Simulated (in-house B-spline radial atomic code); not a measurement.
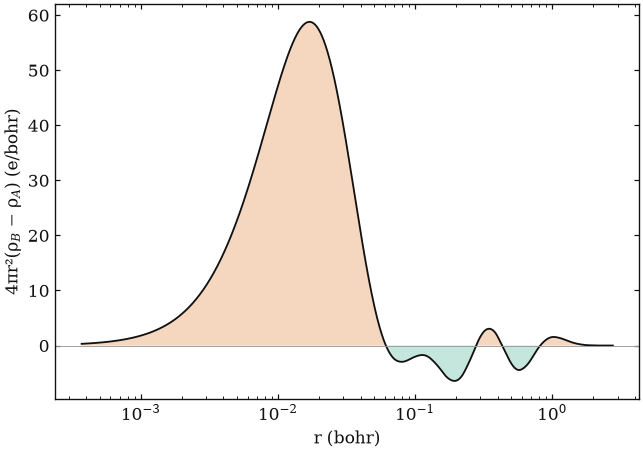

Two charge states of xenon were computed: Xe¹²⁺ in [Ar] 3d10 4s1 4p6 4d7 (open shells shared over both j by 2j + 1); Xe¹³⁺ in 2s2 2p6 3s2 3p6 3d10 4s2 4p6 4d7 (open shells shared over both j by 2j + 1). Method: Dirac-Hartree-Fock, average of configuration, Fermi nucleus, basis-set limit; computed with an in-house B-spline radial code.

The plot shows the radial density of run B less that of run A; on the logarithmic r axis, areas aren't charges.

### Which run is A and which is B? Where does the charge move?

A is Xe¹³⁺ in 2s2 2p6 3s2 3p6 3d10 4s2 4p6 4d7 (open shells shared over both j by 2j + 1); B is Xe¹²⁺ in [Ar] 3d10 4s1 4p6 4d7 (open shells shared over both j by 2j + 1). B holds 2.8 electrons more than A where the difference is positive (most at r = 0.017 bohr) and 1.8 electrons fewer where it is negative (most at r = 0.19 bohr), a net change of +1. The energy of B less that of A is −70.24 keV.

Timing: of two timed runs behind this, the shorter took 0.63 s of wall time and the longer 0.77 s, on one thread (processor not recorded).
